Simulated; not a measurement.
Consider TaS2 (1T sheet).

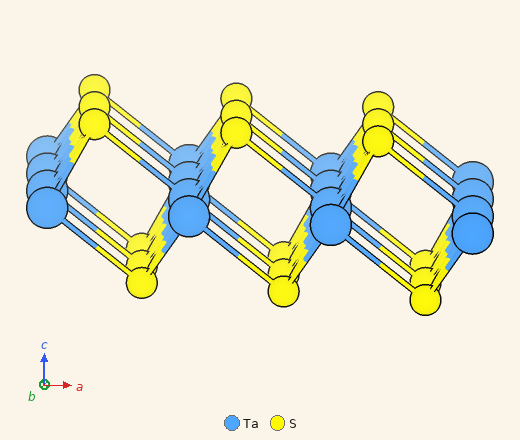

The structure (tantalum blue, sulfur yellow). 3×3×1 cells are drawn. Some periodic images of atoms are drawn too.

The cell holds 3 atoms: 1 Ta and 2 S. Cell: a = 3.328 Å, b = 3.328 Å, c = 29.617 Å, α = 90.0°, β = 90.0°, γ = 120.0°. Vacuum lies along c.

```xyz
3
Lattice="0.0000 2.3535 2.3535 2.3535 -2.3535 0.0000 17.0995 17.0995 -17.0995" Properties=species:S:1:pos:R:3
Ta    5.4584    5.4584   -5.4584
S     7.9128    5.5593   -5.5593
S     5.3576    5.3576   -3.0041
```

The structure was relaxed with PBEsol. The structure was generated from a model, not taken from a measurement. The runs that relaxed it are not among those shown. The program's search for lower electronic states was switched off, so nothing shows that the state found is the lowest. Spin-orbit coupling is left out unless a run names it. PAW set soft_2, made with PBE.

A constrained-RPA run (non-magnetic PBEsol; Ta t2g, bands v1 to c2, 6×6×1 mesh, medium accuracy) builds 3 functions on bands 4.4 eV wide, with 1.0 electrons in the window. The bare on-site interaction is 8.7 eV and the bare J 0.29 eV.

Q: What U and J survive the screening?

On the Ta t2g shell, U = 1.97 eV (23 % of the bare value), U′ = 1.53 eV, J = 0.20 eV.

The parent state is non-magnetic and the interaction static (zero frequency); U depends on the window and the orbitals, so it belongs to this model alone. Spin-orbit coupling, which is strong for atoms this heavy, is left out.

Run time: 64 s on 4 threads of Arm Neoverse V1, shared host (SCF and constrained RPA, PBEsol, TaS2, 3 atoms, k-mesh 12×12×1, cutoff 420 eV, screening k-mesh 6×6×1).

[Paths, hosts, dates, memory and timing lines, banners, echoed tables and standing remarks are left out of the program output.]

[Logs are printed without paths, hosts, clocks, repeated set-up lines and the standing remarks that a program may print on its own settings, such as how far it seeks lower states.]

[Runs of the session that timed out or met a known fault of the program may be left out.]

[Hosts, paths, dates, database ids (printed as entryN), source tags and the programs' standing remarks are cut or masked in the printed files.]
